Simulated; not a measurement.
# The band structure of Sb

A single layer of Sb with a hexagonal cell, 1.6 Å from its lowest to its highest nuclei; a = 4.080 Å in the plane. These bands were taken from a PBE calculation by the program (a plane-wave cutoff of 420 eV and 6 × 6 × 1 k-points). Dots are the computed points. Zero is the top of the valence band.

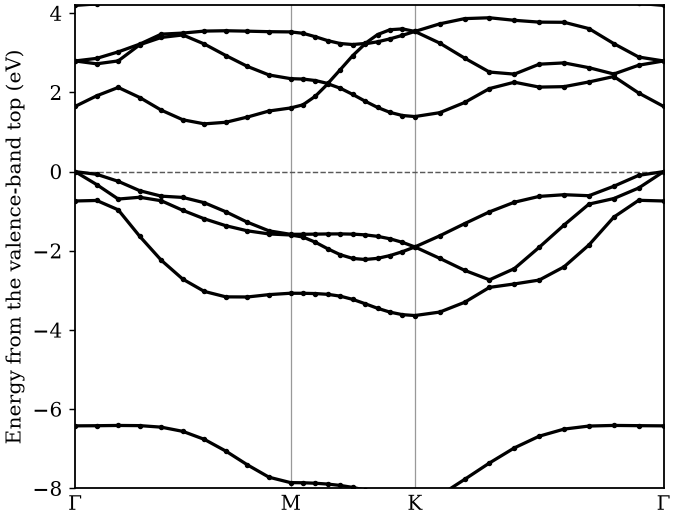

On the lines shown, the highest filled state is at Γ, the lowest empty one between M and Γ (about 40 % of the way from M). The gap between them is 1.21 eV and indirect; the smallest vertical gap is 1.65 eV, at Γ. The uppermost set of filled bands, three in number, spans 3.6 eV on these lines. PBE as a rule gives too small a gap, so the measured one is probably larger. Spin–orbit coupling is left out.

Cost of the run (SCF and bands, PBE, Sb, 2 atoms, k-mesh 6×6×1, cutoff 420 eV): 3.5 s of wall time on 4 threads of Arm Neoverse V1, shared host.
